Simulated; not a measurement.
## Electronic structure of FGeH3O···H (doublet) in real space

Input

```
crystal:
  periodic: [false, false, false]
  atoms:
    - { symbol: Ge, position_ang: [0.011476, 0.021431, -0.106621] }
    - { symbol: F, position_ang: [-0.003191, 0.015615, 1.610351] }
    - { symbol: H, position_ang: [1.473697, -0.042349, -0.572274] }
    - { symbol: H, position_ang: [-0.772349, 1.267155, -0.553869] }
    - { symbol: O, position_ang: [-0.815456, -1.467482, -0.601796] }
    - { symbol: H, position_ang: [-1.292595, -1.888291, 0.127415] }
    - { symbol: H, position_ang: [0.008018, 0.004421, 3.737994] }
magnetization:
  spin_polarized: true
  initial_magnetization: 1
basis:
  gaussian: { orbitals: def2-SVP }
hamiltonian:
  xc: b3lyp
  dispersion: d4
relax:
  f_tol: 0.03
  max_steps: 50
output:
  orbitals: {}
```

Run with:

```sh
dft run input.yaml --threads 2 --pin off --max-ram 3072MiB --backend cpu --events-out ev --progress --plain --runs-dir out
```

The fields are those of the run's last geometry, not of the input's.

Method: UKS B3LYP-D4/def2-SVP.

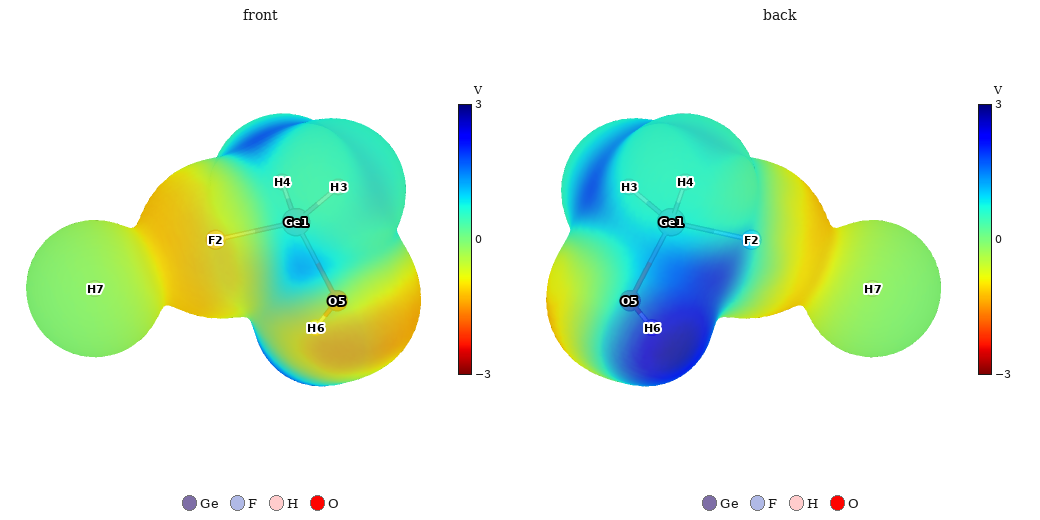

Figure 1. The molecular electrostatic potential painted on the density surface at 0.002 e/bohr³, seen from the front and from behind; the colour scale runs from red (negative) to blue (positive).

### Describe the electrostatic potential map.

The most negative region (about −1.4 V) lies over O5, the most positive (about +2.5 V) over H6. O5 is a likely acceptor of a hydrogen bond.

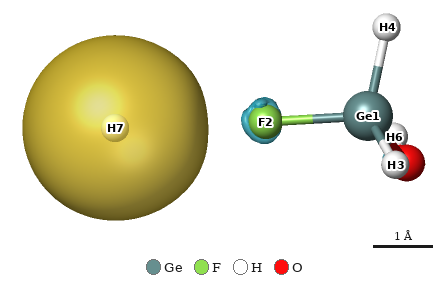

Figure 2. The LUMO (β) at ±0.1 Å⁻³ᐟ² (yellow and cyan are the two phases), seen from one side.

### Where does this orbital lie, and at what energy?

It lies mainly on H7 (about 90 %). Its energy is −1.22 eV.

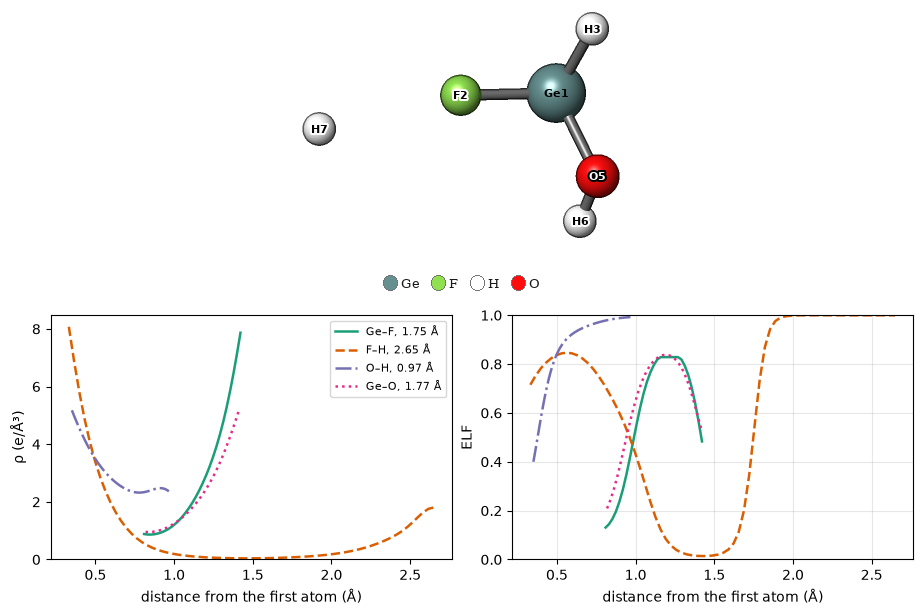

Figure 3. Total electron density and ELF along straight lines between neighbouring atoms. The curves leave out the atomic cores. The structure is drawn too.

### What can be read from the curves?

Ge–F (1.75 Å): the density is about 0.88 e/Å³ at the midpoint; the ELF peaks at about 0.85 in the valence shell of F, 0.6 Å from its nucleus, and is about 0.20 at the midpoint.
F2···H7 (2.65 Å): the density falls to about 0.04 e/Å³ on the way; the ELF dips to about 0 between them: a non-bonded, intermolecular contact.
O–H (0.97 Å): ρ is about 3.6 e/Å³ halfway; the ELF climbs to about 1 towards the hydrogen, as it does in any bond to H: an ordinary covalent bond to hydrogen.
Ge–O (1.77 Å): ρ at the midpoint is about 0.98 e/Å³; the ELF peaks at about 0.85 in the valence shell of O, 0.6 Å from its nucleus, and is about 0.35 at the midpoint.

The B3LYP-D4/def2-SVP relaxation behind this (7 atoms in its input) needed 18 s on 2 threads of Arm Neoverse V1, with a peak memory of 0.21 GiB. The host was shared with other jobs. The program was a development build.
